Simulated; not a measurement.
# LuTlSeO (built on the sites of a database entry of LuTlSe2): phonons up a ladder of methods, part 2 of 4

Wanted: the same phonon run on LuTlSeO (built on the sites of a database entry of LuTlSe2) at several levels of theory.

DFT PBEsol, scalar-relativistic, plane waves, PAW (the session's first sound run).

So far. Step 4 (Tight relaxation): The largest force component left is 0.20 meV/Å and the pressure is 0.002 GPa, within the tolerances set. The cell now holds 21.84 Å³/atom.

The structure was built from a prototype and need not be the compound's stable phase.

## 5. Phonons at this level, cutoff 420 eV, level PBEsol, PAW

Phonons at the base level, against which the other rungs are read.

input.yaml reads:

```yaml
crystal:
  lattice:
    - [1.8224212091, 1.0521736882, 7.5942062005]
    - [-1.8224212091, 1.0521736882, 7.5942062005]
    - [0.0, -2.1043524388, 7.5942054991]
  atoms:
    - { symbol: Lu, position: [0.0158680898, 0.0158680898, 0.0158680898] }
    - { symbol: Tl, position: [0.5094195202, 0.5094195202, 0.5094195202] }
    - { symbol: O, position: [0.7102158441, 0.7102158441, 0.7102158441] }
    - { symbol: Se, position: [0.2644965459, 0.2644965459, 0.2644965459] }
kpoints:
  mp_grid: { grid: [9, 9, 9] }
hamiltonian:
  xc: pbesol
scf:
  occupations: { method: fixed }
output:
  eigenvalues: true
phonons:
  method: dfpt
  dielectric: true
  rigid_motions: translations
```

Started as:

```bash
> dft run input.yaml --threads 8 --pin off --max-ram 14336MiB --backend cpu --events-out ev --progress --plain --runs-dir out
```

Numbers of over 12 decimals in the logs are rounded to 6 here.

The log of the run:

```text
[...]
Crystal: 4 atoms, lattice volume = 87.372 Å³
Basis set: ecut = 420 eV, 1675 PW (Γ), exchange–correlation on 108×108×108 points (8 copies of the dense FFT grid, shifted against one another)
Bands: 36, of which v1, the nominal top of the filled ones, is band 30 counted from 1 (29 counted from 0)
Symmetry: 6 space group operations
k-points: 205 of 729 (irreducible under 2 space group operations, time reversal used)
[...]
SCF iter   1: F=—  HF=-31896.908277 eV  |F-HF|=—  |Δ(HF+E_count)|=         —  Δρ=8.46e-3  dr2=7.50e-2  ethr=1.77e-3  ⟨swp⟩=5.1  Hψ=28531  notcnv=0  defer=614
[...]
SCF iter  13: F=-31896.889931 eV  HF=-31896.889931 eV  |F-HF|=1.09e-11  |Δ(HF+E_count)|=  6.18e-11  Δρ=1.64e-7  dr2=2.22e-11  ethr=1.00e-12  ⟨swp⟩=7.0  Hψ=52440  notcnv=0
SCF 1 converged in 13 iterations: F = -31896.889931 eV  dr2 = 2.22e-11
[...]
NSCF: frozen V_eff on 113 k-points
DFPT response loops at Γ: preconditioner auto → Resta (q_TF=auto, 2.563 Å⁻¹)  ε∞=10.4 (no band partly filled); β = 1.00, the filter's whole step (`scf.mixing.beta` (0.50) is not read by the response loops at its default; to damp them type it under 1.00, their step now; it binds the ground state too); Broyden in place of MSR1
── the response to a field inside a basis, on 12×12×12 k-points: an SCF that follows is theirs, and a resumed run solves both again ──
Bands: 31, of which v1, the nominal top of the filled ones, is band 30 counted from 1 (29 counted from 0)
k-points: 182 of 1728 (time reversal used)
[...]
Eigensolver: Dense (182 Hₖ)
SCF iter   1: F=—  HF=-31896.862045 eV  |F-HF|=—  |Δ(HF+E_count)|=         —  Δρ=2.41e-4  dr2=1.26e-5  ethr=1.00e-1
[...]
SCF iter   5: F=-31896.862049 eV  HF=-31896.862049 eV  |F-HF|=6.40e-9  |Δ(HF+E_count)|=   8.85e-8  Δρ=6.55e-6  dr2=3.81e-8  ethr=2.52e-10
SCF 1 converged in 5 iterations: F = -31896.862049 eV  dr2 = 3.81e-8
[...]
WARN: field response: ε∞ stands inside a basis, on 12×12×12 points; the force constants stand on the 9×9×9 k-mesh, whose period is 12.34 times the interband length at k = (0.4444, 0.4444, 0.4444), direct gap 1.638 eV, under 14: take them and everything formed from them as unconverged, and compare with a denser kpoints.mp_grid
SCF converged after 13 iterations
Free energy (F): -31896.889931 eV
[...]
Internal energy: -31896.889931 eV  (E = F + TS)
E sigma→0 (E₀):  -31896.889931 eV
Fermi energy:    10.519510 eV
[...]
--- Band table (eV; the first three rows and the last of 205) ---
  k-point 0: bands = [... 26 lower, 7.3287, 7.9402, 10.5060, 10.5060, 14.0443, 14.1390, 14.6948, 14.6948, ... 2 higher]
  k-point 1: bands = [... 26 lower, 7.3247, 8.2933, 9.7770, 10.2947, 13.7525, 14.0479, 14.8832, 15.0800, ... 2 higher]
  k-point 2: bands = [... 26 lower, 7.1735, 8.4622, 9.0649, 9.8511, 12.8528, 13.9405, 14.8123, 15.1847, ... 2 higher]
  k-point 204: bands = [... 26 lower, 6.7935, 9.4615, 9.6104, 10.3043, 12.6687, 14.0412, 14.8266, 14.9645, ... 2 higher]
--- Phonons (Γ-DFPT): 8 representative perturbations + reference, on 205 of 729 k-points (Σ response iterations 34) ---
  k mesh reduced under 2 symmetry operations, with k and −k counted as one. Each operation leaves every solved perturbation unchanged. A smaller set is not considered because the run solves the response to a homogeneous field
  ASR residual: 1.975e-4 → 0.000e0 eV/Å²; symmetrization residual: 4.130e-4 eV/Å²
  ASR residual per site (eV/Å²): 1.06e-4 4.10e-5 1.98e-4 2.90e-5
  Γ frequencies (cm⁻¹): 0.00 0.00 0.00 49.05 49.05 96.85 115.13 115.13 180.32 318.01 357.78 357.78
  ε∞ (high-frequency dielectric tensor):
        8.799273     0.000000     0.000000
        0.000000     8.799273     0.000000
        0.000000     0.000000     6.673771
  ε⁰ (static dielectric tensor: ions relaxed, cell fixed):
       19.800653     0.000000     0.000000
        0.000000    19.800653     0.000001
        0.000000     0.000001    13.671756
  ε⁰ − ε∞ (ionic part):
       11.001381     0.000000     0.000000
        0.000000    11.001381     0.000001
        0.000000     0.000001     6.997985
  softest optical mode at Γ: 49.05 cm⁻¹; the repairs (sum rule, projections) moved no ω² at Γ by more than (9.36 cm⁻¹)²
  Born effective charges Z* (e; rows j = field, columns β = displacement):
    site 0:
         4.42954    0.00000    0.00000
         0.00000    4.42954    0.00000
         0.00000    0.00000    3.56684
    site 1:
         1.70652    0.00000   -0.00000
         0.00000    1.70652    0.00000
         0.00000    0.00000    1.55183
    site 2:
        -3.34836   -0.00000   -0.00000
         0.00000   -3.34836   -0.00000
        -0.00000   -0.00000   -2.86552
    site 3:
        -2.78770    0.00000   -0.00000
         0.00000   -2.78770   -0.00000
         0.00000   -0.00000   -2.25316
  Z* charge neutrality: 4.902e-3 e pre-enforcement
  solved inside a basis spanned on kpoints, on 12×12×12 k-points, its susceptibility summed on 14×14×14: ε∞ is read to err by 4.2e-2, Z* by 3.0e-2 e (field_mesh: kpoints solves on kpoints); Z* is corrected for what the basis lacks
  optical modes at Γ without the LO–TO term, one row a degenerate level:
      ω (cm⁻¹)  modes    IR ((D/Å)²/amu)
         49.05      2             0.1538
         96.85      1             0.3092
        115.13      2             7.4676
        180.32      1             5.0673
        318.01      1             9.8967
        357.78      2            35.0854
  optical modes at Γ + LO–TO along q̂ = [1.0000, 0.0000, 0.0000]:
      ω (cm⁻¹)  modes    IR ((D/Å)²/amu)
         49.05      1             0.0769
         49.97      1             0.0139
         96.85      1             0.3092
        115.13      1             3.7338
        142.99      1             1.7564
        180.32      1             5.0673
        318.01      1             9.8967
        357.78      1            17.5427
        424.23      1            19.5831
  optical modes at Γ + LO–TO along q̂ = [0.0000, 1.0000, 0.0000]:
      ω (cm⁻¹)  modes    IR ((D/Å)²/amu)
         49.05      1             0.0769
         49.97      1             0.0139
         96.85      1             0.3092
        115.13      1             3.7338
        142.99      1             1.7564
        180.32      1             5.0673
        318.01      1             9.8967
        357.78      1            17.5427
        424.23      1            19.5831
  optical modes at Γ + LO–TO along q̂ = [0.0000, 0.0000, 1.0000]:
      ω (cm⁻¹)  modes    IR ((D/Å)²/amu)
         49.05      2             0.1538
         99.45      1             0.0624
        115.13      2             7.4676
        209.96      1             1.8163
        357.78      1            17.5427
        357.78      1            17.5427
        380.68      1            13.3945
```

Elapsed: 9.7 min, on 8 threads of Arm Neoverse N1, shared host; peak memory 3.1 GiB; 74 min of CPU time.

Reading the cycles: dr2 is the Hartree energy of the density residual (eV), the measure of convergence; HF is the Harris–Foulkes estimate of the energy, which meets the free energy F at convergence.

This step gave:

```yaml
sum_rule_residual_before_enforcement: 1.98e-4 eV/Å²
miss_of_the_charge_sum_rule: 0.004902 e
estimated_error_of_the_dielectric_tensor: 0.04213
estimated_error_of_the_born_charges: 0.03010 e
point_group: 3m
highest_optical_zone_centre_mode_no_lo_to_term: 357.8 cm⁻¹
lowest_optical_zone_centre_mode: 49.05 cm⁻¹
mean_high_frequency_dielectric_constant: 8.091
largest_born_charge_in_size_third_of_the_trace: 4.142 e
mean_static_dielectric_constant: 17.76
highest_mode_moved_by_the_lo_to_term: 424.2 cm⁻¹
```

Without the LO-TO term. Patterns of degenerate modes are one choice out of their space. The modes at Γ (shares of kinetic energy by element, %):

```
mode  frequency (cm⁻¹)  symmetry  Lu %  Tl %  O %  Se %
   1               0.0  acoustic    37    43    3    17
   2               0.0  acoustic    37    43    3    17
   3               0.0  acoustic    37    43    3    17
   4              49.0         E    42    53    3     2
   5              49.0         E    42    53    3     2
   6              96.8        A1    39    54    5     2
   7             115.1         E    15     4    0    81
   8             115.1         E    15     4    0    81
   9             180.3        A1    20     3    2    75
  10             318.0        A1     4     1   89     7
  11             357.8         E     6     0   93     0
  12             357.8         E     6     0   93     0
```

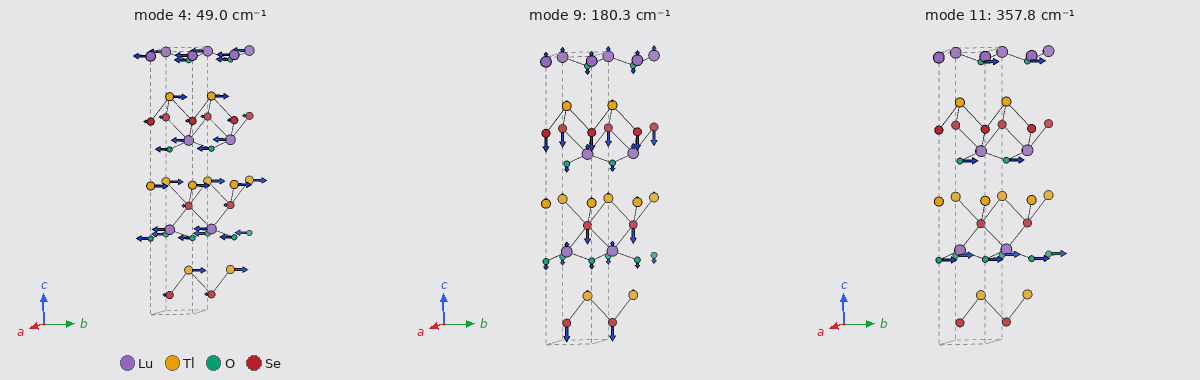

Displacement patterns of modes 4, 9 and 11 at Γ; arrows are exaggerated. Bonds to atoms that aren't drawn are left out. 1×2×1 conventional cells are drawn. Some periodic images of atoms are drawn too.

Optical modes at the zone centre, without and with the macroscopic field of the longitudinal modes; each column is sorted by frequency, so a row need not hold one and the same mode. Modes with and without the field, by row:

```
rank among optical modes  no field (cm⁻¹)  q along (1, 0, 0) (cm⁻¹)  q along (0, 0, 1) (cm⁻¹)
                       1               49                        49                        49
                       2               49                        50                        49
                       3             96.8                      96.8                      99.5
                       4            115.1                     115.1                     115.1
                       5            115.1                       143                     115.1
                       6            180.3                     180.3                       210
                       7              318                       318                     357.8
                       8            357.8                     357.8                     357.8
                       9            357.8                     424.2                     380.7
```

High-frequency dielectric tensor:

```
8.80 0.00 0.00
0.00 8.80 0.00
0.00 0.00 6.67
```

Born charge (rows field, columns displacement) (e), principal values of the symmetric part by kind of site:

```
atom  atoms with these values    low  middle   high   mean
 Lu1                        1   3.57    4.43   4.43   4.14
 Tl2                        1   1.55    1.71   1.71   1.65
  O3                        1  -3.35   -3.35  -2.87  -3.19
 Se4                        1  -2.79   -2.79  -2.25  -2.61
```

In full for Tl2:

```
1.71 0.00 0.00
0.00 1.71 0.00
0.00 0.00 1.55
```

Transverse modes. Infrared lines, with heights relative to the strongest:

```
position (cm⁻¹)  label  relative intensity
             49      E                 0.4
             97     A1                 0.9
            115      E                  21
            180     A1                  14
            318     A1                  28
            358      E                 100
```

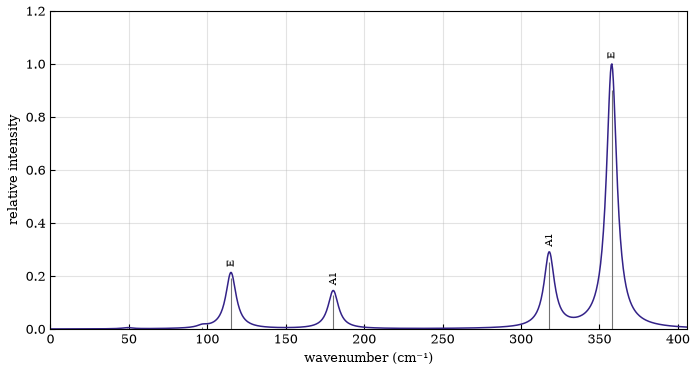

The infrared spectrum, broadened with Lorentzians of width 8 cm⁻¹; bars mark the lines.

Acoustic zeros apart, the lowest mode solved is real, 49.0 cm⁻¹.

The log warns of the k mesh: “the force constants stand on the 9×9×9 k-mesh, whose period is 12.34 times the interband length at k = (0.4444, 0.4444, 0.4444), direct gap 1.638 eV, under 14: take them and everything formed from them as unconverged”.

## 6. Relaxation at the next level, cutoff 420 eV, level LDA, PAW

LDA is the simplest rung. It overbinds, so a smaller cell is to be expected. The cell is relaxed at this level first, starting from the base cell; the level goes from PBEsol, PAW to LDA, PAW.

This step: DFT LDA, scalar-relativistic, plane waves, PAW.

input.yaml, as its differences from that of step 5:

```diff
@@ -13,3 +13,3 @@
 hamiltonian:
-  xc: pbesol
+  xc: lda
 scf:
@@ -17,6 +17,9 @@
 output:
+  forces: true
+  stress: true
   eigenvalues: true
-phonons:
-  method: dfpt
-  dielectric: true
-  rigid_motions: translations
+relax:
+  adjacent_minimum: "off"
+  f_tol: 0.001
+  max_steps: 60
+  cell: { stress_tol: 0.01 }
```

The log of the run:

```text
[...]
Crystal: 4 atoms, lattice volume = 87.372 Å³
Basis set: ecut = 420 eV, 1675 PW (Γ), FFT grids on a1−a3, a2−a3, a3
Bands: 36, of which v1, the nominal top of the filled ones, is band 30 counted from 1 (29 counted from 0)
Symmetry: 6 space group operations
[...]
k-points: 85 of 729 (time reversal used)
[...]
--- Relaxed structure (10 steps of the walk, 10 accepted, 2 SCFs on fresh bases) ---
[...]
cell:  # Å, volume = 82.8945 Å³
    - [1.804097, 1.041594, 7.352170]
    - [-1.804097, 1.041594, 7.352170]
    - [0, -2.083193, 7.352169]
  atoms:
    - { symbol: Lu, position: [0.017162, 0.017162, 0.017162] }
    - { symbol: Tl, position: [0.506694, 0.506694, 0.506694] }
    - { symbol: O, position: [0.712122, 0.712122, 0.712122] }
    - { symbol: Se, position: [0.264022, 0.264022, 0.264022] }
[key lines of the parts left out:]
SCF converged after 9 iterations
Free energy (F): -31582.845061 eV
Fermi energy:    11.141946 eV
P = ⅓ Tr σ = 0.0008 GPa (0.008 kbar)
```

It took 99 s on 8 threads; peak memory 0.68 GiB.

Step by step:

```
step  energy less that of the first step (eV)  largest force component (eV/Å)  pressure (GPa)  volume (Å³)
   1                                   0.0000                          0.1874           -2.66        87.37
   2                                  -0.0229                          0.3218            1.51        82.72
   3                                  -0.0334                          0.0522            0.05        83.05
   4                                  -0.0336                          0.0314           -0.17        83.49
   5                                  -0.0341                          0.0502           -0.13        83.20
   6                                  -0.0345                          0.0084           -0.01        83.14
   7                                  -0.0345                          0.0018            0.00        83.16
   8                                  -0.0344                          0.0001            0.00        83.16
  9*                                  -0.0293                          0.0003           -0.09        83.16
  10                                  -0.0299                          0.0013            0.00        82.89
  11                                  -0.0299                          0.0007            0.00        82.89
 12*                                  -0.0295                          0.0008            0.00        82.89
```

Relaxation steps marked * repeat the geometry before them on a plane-wave basis chosen anew for their cell, so energy and pressure can jump there.

Forces are held to the 6 operations that the run works with; a distortion that breaks them can't arise in this run.

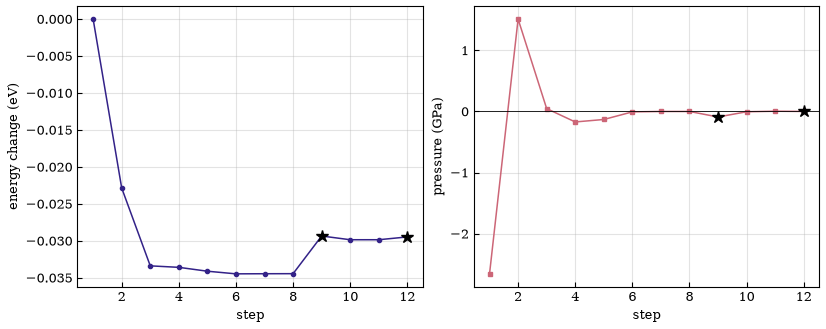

Energy and pressure along the relaxation. Stars mark steps on a basis chosen anew.

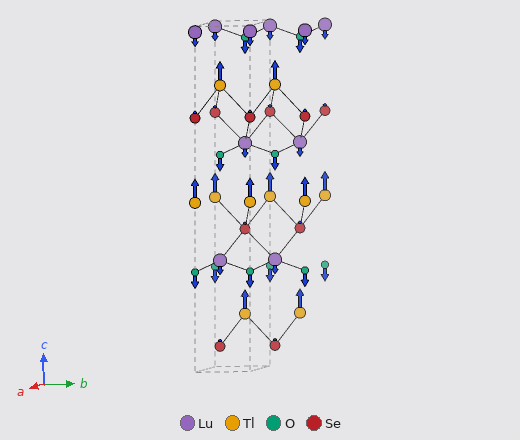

Displacements in the relaxation, exaggerated, measured against the changing cell; the longest in the cell stands for 0.06 Å. Bonds to atoms that aren't drawn are left out. 1×2×1 conventional cells are drawn. Some periodic images of atoms are drawn too.

```
conventional cell, symmetrised  before   after  change
                         a (Å)   3.645   3.608  -1.0 %
                         b (Å)   3.645   3.608  -1.0 %
                         c (Å)  22.783  22.057  -3.2 %
              volume (Å³/atom)   21.84   20.72  -5.1 %
```

The atoms that moved most (Å, as changes of fractional coordinates times the final cell):

```
atom     dx     dy      dz  length
 Tl2  0.000  0.000  -0.060   0.060
  O3  0.000  0.000   0.042   0.042
 Lu1  0.000  0.000   0.029   0.029
 Se4  0.000  0.000  -0.010   0.010
```

Final coordinates:

```xyz
4
Lattice="1.8041 1.0416 7.3522 -1.8041 1.0416 7.3522 0.0000 -2.0832 7.3522" Properties=species:S:1:pos:R:3 pbc="T T T"
Lu    0.0000    0.0000    0.3785
Tl    0.0000    0.0000   11.1759
O     0.0000    0.0000   15.7069
Se    0.0000    0.0000    5.8234
```

This step gave:

- pressure: 8.33e-4 GPa
- gap on the k-mesh: 0.4352 eV
- volume per atom: 20.72 Å³
- direct gap on mesh: 1.700 eV

The volume is 20.72 Å³/atom, -5.1 % against the base level.

## 7. Phonons at this level, cutoff 420 eV, level LDA, PAW

Phonons at this level's own cell.

input.yaml reads:

```yaml
crystal:
  lattice:
    - [1.8040965031, 1.041593968, 7.3521695024]
    - [-1.8040965031, 1.041593968, 7.3521695024]
    - [0.0, -2.0831928371, 7.3521688081]
  atoms:
    - { symbol: Lu, position: [0.017161877, 0.017161877, 0.017161877] }
    - { symbol: Tl, position: [0.5066939689, 0.5066939689, 0.5066939689] }
    - { symbol: O, position: [0.7121218738, 0.7121218738, 0.7121218738] }
    - { symbol: Se, position: [0.2640222803, 0.2640222803, 0.2640222803] }
kpoints:
  mp_grid: { grid: [9, 9, 9] }
hamiltonian:
  xc: lda
scf:
  occupations: { method: fixed }
output:
  eigenvalues: true
phonons:
  method: dfpt
  dielectric: true
  rigid_motions: translations
```

The log of the run:

```text
[...]
Crystal: 4 atoms, lattice volume = 82.894 Å³
Basis set: ecut = 420 eV, 1609 PW (Γ), exchange–correlation on 108×108×108 points (8 copies of the dense FFT grid, shifted against one another)
Bands: 36, of which v1, the nominal top of the filled ones, is band 30 counted from 1 (29 counted from 0)
Symmetry: 6 space group operations
k-points: 205 of 729 (irreducible under 2 space group operations, time reversal used)
[...]
optical modes at Γ + LO–TO along q̂ = [1.0000, 0.0000, 0.0000]:
      ω (cm⁻¹)  modes    IR ((D/Å)²/amu)
[...]
optical modes at Γ + LO–TO along q̂ = [0.0000, 1.0000, 0.0000]:
      ω (cm⁻¹)  modes    IR ((D/Å)²/amu)
[...]
optical modes at Γ + LO–TO along q̂ = [0.0000, 0.0000, 1.0000]:
      ω (cm⁻¹)  modes    IR ((D/Å)²/amu)
[...]
215.18      1             2.1061
        375.75      1            18.3822
        375.75      1            18.3822
        387.70      1            15.8576
[key lines of the parts left out:]
SCF converged after 11 iterations
Free energy (F): -31582.845063 eV
Fermi energy:    11.141948 eV
```

Run time: 9.4 min. Hardware: 8 threads; peak memory 2.9 GiB.

Without the LO-TO term. Patterns of degenerate modes are one choice out of their space. Modes at Γ, with each element's share of the kinetic energy:

```
mode  frequency (cm⁻¹)  symmetry  Lu %  Tl %  O %  Se %
   1               0.0  acoustic    37    43    3    17
   2               0.0  acoustic    37    43    3    17
   3               0.0  acoustic    37    43    3    17
   4              50.1         E    42    53    3     2
   5              50.1         E    42    53    3     2
   6             100.1        A1    37    54    6     3
   7             119.3         E    15     4    0    81
   8             119.3         E    15     4    0    81
   9             180.7        A1    23     2    3    72
  10             318.4        A1     3     1   87     9
  11             375.8         E     6     0   93     0
  12             375.8         E     6     0   93     0
```

The highest optical zone-centre mode (no LO-TO term) is 375.8 cm⁻¹, +18.0 cm⁻¹ against the base run, at a volume -5.1 % from the base. Acoustic zeros apart, the lowest mode solved is real, 50.1 cm⁻¹.

The log warns of the k mesh: “the force constants stand on the 9×9×9 k-mesh, whose period is 12.24 times the interband length at k = (0.4444, 0.4444, 0.4444), direct gap 1.700 eV, under 14: take them and everything formed from them as unconverged”.

[end of part 2 of 4]

[Logs are printed without paths, hosts, clocks, repeated set-up lines and the standing remarks that a program may print on its own settings, such as how far it seeks lower states.]

[Hosts, paths, dates, database ids (printed as entryN), source tags and the programs' standing remarks are cut or masked in the printed files.]
